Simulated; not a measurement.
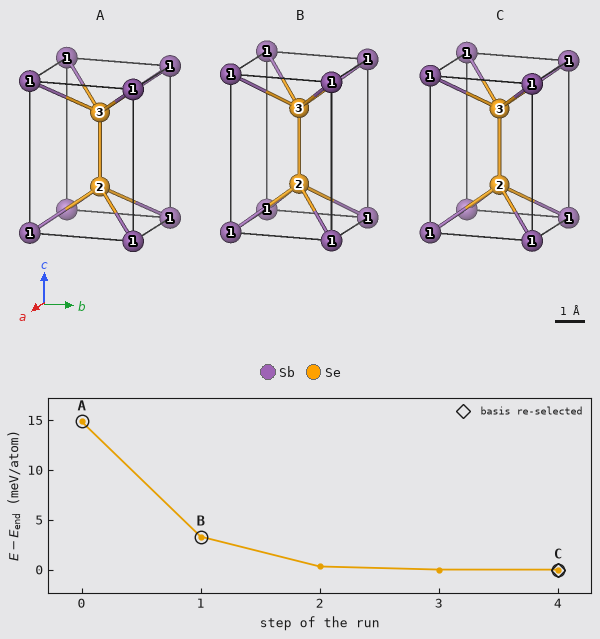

Frames of a relaxation of solid SbSe₂ (a generated structure, set up in P4/mmm), marked on the history of the run. Style: ball-and-stick. Shown: the cell of the calculation, slightly off an axis.

The calculation used DFT PBE, scalar-relativistic, plane waves, PAW; settings changed.

Input file:
```yaml
crystal:
  lattice:
    - [3.8601260211, 0.0, 0.0]
    - [0.0, 3.8601260211, 0.0]
    - [0.0, 0.0, 5.4882903063]
  atoms:
    - { symbol: Sb, position: [0.0, 0.0, 0.0] }
    - { symbol: Se, position: [0.5, 0.5, 0.2557301438] }
    - { symbol: Se, position: [0.5, 0.5, 0.7442698562] }
basis:
  ecutwfc: 420
kpoints:
  mp_grid: { grid: [12, 12, 8] }
hamiltonian:
  xc: pbe
scf:
  occupations: { method: gaussian, width: 0.1 }
  mixing: { preconditioner: kerker }
output:
  forces: true
  eigenvalues: true
  stress: true
relax:
  adjacent_minimum: "off"
  f_tol: 0.01
  max_steps: 80
  cell: { stress_tol: 0.05 }
```

Launched with:
```bash
dft run input.yaml --threads 1 --pin off --max-ram 2560MiB --backend cpu --events-out ev --progress --plain --runs-dir out
```

Q: What happens along the run?

A: After 3 accepted moves (4 points after the start) the energy has fallen by 14.9 meV per atom. The largest force component goes from 0.13 to 0.0045 eV/Å. The pressure goes from 0.51 to 0.02 GPa. At 1 point the geometry stayed and the basis and grid were re-selected for the new cell (energy shift of less than 0.05 meV per atom at most each time). The largest moves relative to the cell, 0.007 Å, are those of Se2 and Se3. Se2 goes along +c. Sb stays in place. Cell: a = b 3.860 → 3.803 Å (−1.5 %), c 5.488 → 5.670 Å (+3.3 %). Volume +0.3 %. Some distances before and after: Se2–Se3 2.681 → 2.756 Å, Sb1–Se2 3.069 → 3.059 Å. Bond angles that change, for instance: Sb1–Se3–Sb1 125.6° → 123.1°. The space group stays P4/mmm (No. 123). Energy changes below include the shifts from bases selected anew. From step 0 to 1: Se atoms move most (0.03 Å), volume −0.7 %, energy −11.6 meV per atom. From step 1 to 4: Se atoms move most (0.02 Å), volume +1.0 %, energy −3.3 meV per atom.

Run time: the run behind this (3 atoms in its input) took 1.7 min of wall time on one thread of Arm Neoverse V1, with a peak memory of 0.53 GiB. The host was shared, and the program was a development build.
